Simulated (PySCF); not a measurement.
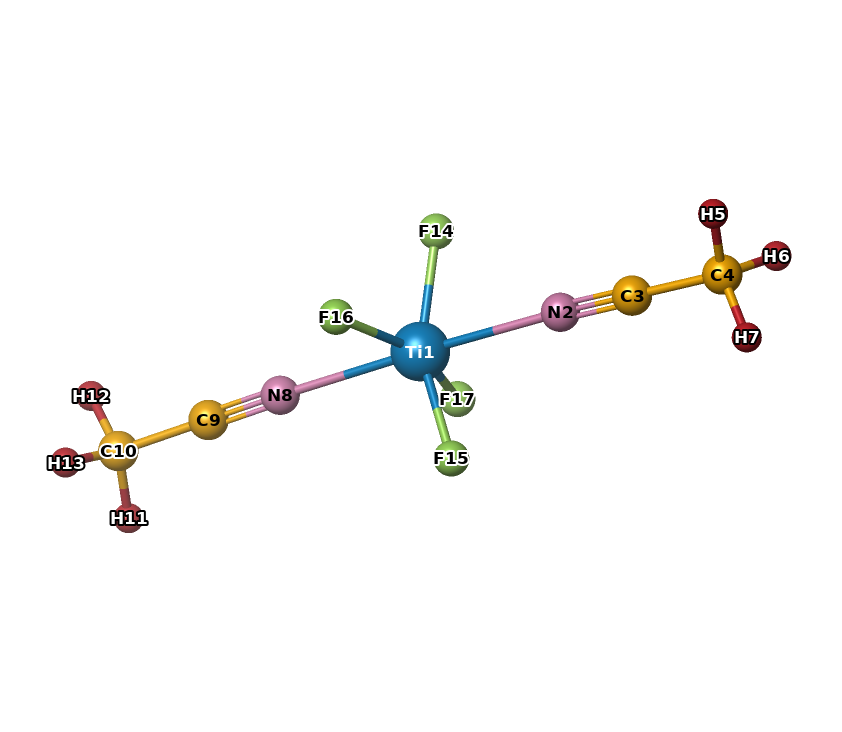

The species is neutral and a spin singlet. The computed structure is the end point of a PBE0-D3(BJ)/def2-SVP optimisation. No frequency run is at hand to confirm it as a minimum. Level of theory: delta-SCF UKS SCAN, pcX-2 on the ionised atom (unc-x2c-TZVPall on a metal), pcseg-1 elsewhere, spin-free X2C (PySCF 2.14.0).

Give the core-electron binding energies (to vacuum; p and d levels without spin–orbit splitting) of Ti1 2p, N2 1s, C3 1s, C4 1s, F14 1s.

| atom | level | binding energy (eV) |
| --- | --- | --- |
| Ti1 | 2p | 466.1 |
| N2 | 1s | 406.1 |
| C3 | 1s | 293.4 |
| C4 | 1s | 293.2 |
| F14 | 1s | 689.5 |

Cost: the PySCF run behind this (17 atoms in its input) needed 73 s of wall time on 2 threads of Intel Xeon 6975P-C, with a peak memory of 1.5 GiB. The host was shared with other jobs, which can slow a run.
